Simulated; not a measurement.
## Single-point calculation of RbZnBr3

RbZnBr3 (Pm-3m, 5 atoms in the cell), computed with DFT LDA, scalar-relativistic, plane waves, PAW, no spin polarisation.

Figures and captions count atoms from 1; the log counts them from 0 in places.

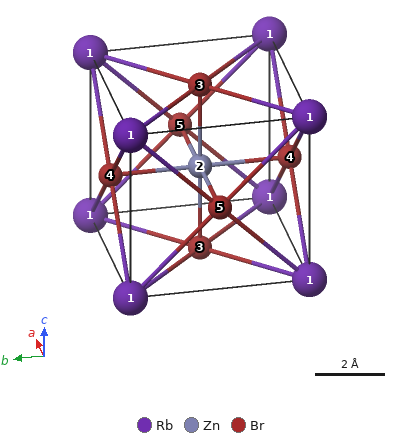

Figure 1. The structure (ball-and-stick view of the cell of the calculation, seen at an oblique angle; atoms are numbered from 1 in the order of the input).

The input
```yaml
crystal:
  lattice:
    - [5.3342930798, 0.0, 0.0]
    - [0.0, 5.3342930798, 0.0]
    - [0.0, 0.0, 5.3342930798]
  atoms:
    - { symbol: Rb, position: [0.0, 0.0, 0.0] }
    - { symbol: Zn, position: [0.5, 0.5, 0.5] }
    - { symbol: Br, position: [0.5, 0.5, 0.0] }
    - { symbol: Br, position: [0.5, 0.0, 0.5] }
    - { symbol: Br, position: [0.0, 0.5, 0.5] }
basis:
  ecutwfc: 420
kpoints:
  mp_grid: { grid: [4, 4, 4] }
hamiltonian:
  xc: lda
scf:
  occupations: { method: gaussian, width: 0.05 }
output:
  forces: true
  stress: true
  eigenvalues: true
```

Hardware: 1 thread of an Arm (aarch64) CPU, shared host.

Run as:
```bash
dft run input.yaml --threads 1 --pin off --max-ram 1228MiB --backend cpu --events-out ev --progress --plain --runs-dir out
```

What the program printed
```
Engine: dft, aarch64-unknown-linux-gnu
Pseudopotentials: kind: paw
Pseudopotential: Rb, paw, valence charge 9, recommended cutoff 420 eV (normal), Rb.paw
Pseudopotential: Zn, paw, valence charge 12, recommended cutoff 420 eV (normal), Zn.paw
Pseudopotential: Br, paw, valence charge 7, recommended cutoff 420 eV (normal), Br.paw
Functional definition: SPW92
  exchange = slater_x
  correlation = pw_c
Crystal: 5 atoms, lattice volume = 151.786 Å³
Basis set: ecut = 420 eV, 2945 PW (Γ)
Bands: 26, of which v1, the nominal top of the filled ones, is band 21 counted from 1 (20 counted from 0)
Symmetry: 48 space group operations
Space group: Pm-3m (ITA 221), of the structure as read, at distance tolerance 5.3e-5 Å
k-points: 10 of 64
Non-local potential: Rb, projectors of the file, l = 0: 3, l = 1: 2, l = 2: 2
Non-local potential: Zn, projectors of the file, l = 0: 2, l = 1: 2, l = 2: 3, l = 3: 1
Non-local potential: Br, projectors of the file, l = 0: 2, l = 1: 2, l = 2: 2
PAW form: soft (Blöchl's): semilocal exchange-correlation on the pseudo side does not see the compensation charge
PAW frozen core: Rb, regenerated for the run's functional, and the local potential with it (the file was generated under x = pbe(κ = 0.804, μ = 0.2195149727645171), c = pbe(β = 0.06672455060314922))
PAW frozen core: Zn, regenerated for the run's functional, and the local potential with it (the file was generated under x = pbe(κ = 0.804, μ = 0.2195149727645171), c = pbe(β = 0.06672455060314922))
PAW frozen core: Br, regenerated for the run's functional, and the local potential with it (the file was generated under x = pbe(κ = 0.804, μ = 0.2195149727645171), c = pbe(β = 0.06672455060314922))
PAW one-centre angular grid: Rb, 110 points (default); XC on 64 Gauss nodes
PAW one-centre angular grid: Zn, 590 points (default); XC on 64 Gauss nodes
PAW one-centre angular grid: Br, 110 points (default); XC on 64 Gauss nodes
Initial density: superposition of atomic densities (neutral atoms: chi_scale 0, normalization atom), corrected by the library's trained network
Initial wavefunctions: pseudopotential atomic-orbital guess
Functional: x = slater, c = lda
SCF iter   1: F=—  HF=-14504.135179 eV  |F-HF|=—  |Δ(HF+E_count)|=         —  Δρ=4.95e-3  dr2=2.86e-2  ethr=1.77e-3  ⟨swp⟩=9.2  Hψ=1441  notcnv=0
preconditioner: auto → LDOS  [insulator: Δε(μ)=1.329 eV  Ē_g=11.416 eV  σ=0.050 eV  W_gap=0.86  n_scr=26 (ndim 8)  ℏωp=19.1 eV  f_vac=0.029  D(μ)=1.58/eV (n_scr^D=6)  ε∞_Penn≈3.8  β→1.0]
SCF iter   2: F=—  HF=-14504.129362 eV  |F-HF|=—  |Δ(HF+E_count)|=   5.82e-3  Δρ=1.57e-3  dr2=5.05e-3  ethr=6.80e-5  ⟨swp⟩=2.0  Hψ=535  notcnv=0  defer=8
SCF iter   3: F=—  HF=-14504.127299 eV  |F-HF|=—  |Δ(HF+E_count)|=   2.06e-3  Δρ=6.41e-4  dr2=5.07e-4  ethr=1.20e-5  ⟨swp⟩=2.2  Hψ=432  notcnv=0  defer=8
SCF iter   4: F=—  HF=-14504.127111 eV  |F-HF|=—  |Δ(HF+E_count)|=   1.88e-4  Δρ=3.54e-4  dr2=1.83e-4  ethr=1.21e-6  ⟨swp⟩=2.9  Hψ=427  notcnv=0  defer=8
SCF iter   5: F=—  HF=-14504.127027 eV  |F-HF|=—  |Δ(HF+E_count)|=   8.46e-5  Δρ=4.57e-5  dr2=2.23e-6  ethr=4.35e-7  ⟨swp⟩=2.1  Hψ=363  notcnv=0  defer=8
SCF iter   6: F=—  HF=-14504.127025 eV  |F-HF|=—  |Δ(HF+E_count)|=   1.32e-6  Δρ=8.33e-6  dr2=4.60e-8  ethr=2.38e-10  ⟨swp⟩=9.8  Hψ=1566  notcnv=0
SCF iter   7: F=-14504.127025 eV  HF=-14504.127025 eV  |F-HF|=1.07e-9  |Δ(HF+E_count)|=   1.98e-8  Δρ=1.57e-6  dr2=1.93e-9  ethr=1.10e-10  ⟨swp⟩=2.2  Hψ=1029  notcnv=0
SCF 1 converged in 7 iterations: F = -14504.127025 eV  dr2 = 1.93e-9
  greatest PAW one-centre occupation: 0.987 electrons in one spin orbital (limit 2), on the Zn atom at site 1 (counted from 0), in its partial waves of l = 2
SCF converged after 7 iterations
Free energy (F): -14504.127025 eV
Harris-Foulkes:  -14504.127025 eV  (|F-HF|=1.07e-9)
Internal energy: -14504.125048 eV  (E = F + TS)
E sigma→0 (E₀):  -14504.126036 eV
Entropy (-TS):   -0.001978 eV (-0.396 meV/atom)
Fermi energy:    2.747592 eV
--- Per-component energies (eV) ---
  E_band       = -159.106073
  E_kinetic    = 723.205385
  E_local      = -3445.214000  (includes V_loc(G=0)·N_el)
  E_nonlocal   = 1012.805463
  E_hartree    = 1266.647144
  E_xc         = -1045.777922
  E_vxc        = -501.490514  (∫ρ·V_xc dr)
  E_paw        = -10766.228233  (= ΣΔE_a)
  E_vpaw       = -481.705178  (= ΣTr[D̂ρ^β])
  E_aug_tail   = -0.000332  (compensation charges beyond the density's cutoff)
  E_ewald      = -2252.010487
  E_core_change = 2.447934  (= ΣΔE_core)
  E_smearing   = -0.001978  (= −TS)
  E_closure    = -0.000000  (closes the sum)
  Σ components = -14504.127025   (vs F -14504.127025, Δ=0.00e0)
--- Forces (eV/Å), atoms counted from 1 ---
  atom   1  Rb    -0.00000000     0.00000000     0.00000000
  atom   2  Zn     0.00000000    -0.00000000     0.00000000
  atom   3  Br    -0.00000000    -0.00000000    -0.00000000
  atom   4  Br    -0.00000000    -0.00000000     0.00000000
  atom   5  Br     0.00000000     0.00000000     0.00000000
  max |Σ_I F_I| component: 3.39e-29 eV/Å
--- Stress (GPa, compression-positive) ---
       -3.673286       0.000000       0.000000
        0.000000      -3.673286       0.000000
        0.000000       0.000000      -3.673286
  P = ⅓ Tr σ = -3.6733 GPa (-36.733 kbar)
--- Band table (eV; the first three rows and the last of 10) ---
  k-point 0: bands = ["-22.2556", "-11.1740", "-10.4352", "-10.4352", "-6.3511", "-6.3511", "-6.3511", "-3.1703", "-3.1703", "-3.1703", "-3.0867", "-3.0867", "-0.4462", "-0.4462", "-0.4462", "1.9192", "1.9192", "1.9192", "2.2455", "2.2455", "2.2455", "2.5981", "6.9368", "8.4382", "8.4382", "9.3900"]
  k-point 1: bands = ["-22.2551", "-11.0892", "-10.5193", "-10.4321", "-6.3456", "-6.3456", "-6.3340", "-3.2786", "-3.1812", "-3.1812", "-3.1701", "-3.0866", "-0.4461", "-0.3526", "-0.3526", "1.3858", "1.7806", "1.7986", "1.7986", "2.1337", "2.1337", "4.1311", "7.7290", "8.8664", "9.1239", "9.6679"]
  k-point 2: bands = ["-22.2547", "-10.9649", "-10.6426", "-10.4289", "-6.3401", "-6.3401", "-6.3178", "-3.4546", "-3.1918", "-3.1918", "-3.1699", "-3.0864", "-0.4050", "-0.2469", "-0.2469", "0.9574", "1.6454", "1.6454", "1.6532", "2.0504", "2.0504", "5.7115", "8.8100", "9.1784", "9.6296", "10.0446"]
  k-point 9: bands = ["-22.2531", "-10.6273", "-10.6273", "-10.6273", "-6.3888", "-6.3888", "-6.3888", "-3.4823", "-3.4823", "-3.2177", "-3.2177", "-3.2177", "-2.8983", "0.7177", "0.7177", "0.7177", "2.3804", "2.3804", "2.7093", "2.7093", "2.7093", "7.6050", "7.6050", "7.6050", "8.1805", "9.0726"]
```

Summary

```tsv
quantity	value
outcome	converged
space group (tolerance 0.01 Å)	Pm-3m (221)
electrons treated	42
free energy	−14504.1270 eV
Fermi energy	2.748 eV
gap on the k-point mesh	none (metallic)
pressure	−3.67 GPa
largest force (length of the vector)	under 0.001 eV/Å
wall time	6.5 s
peak memory	0.42 GiB
```
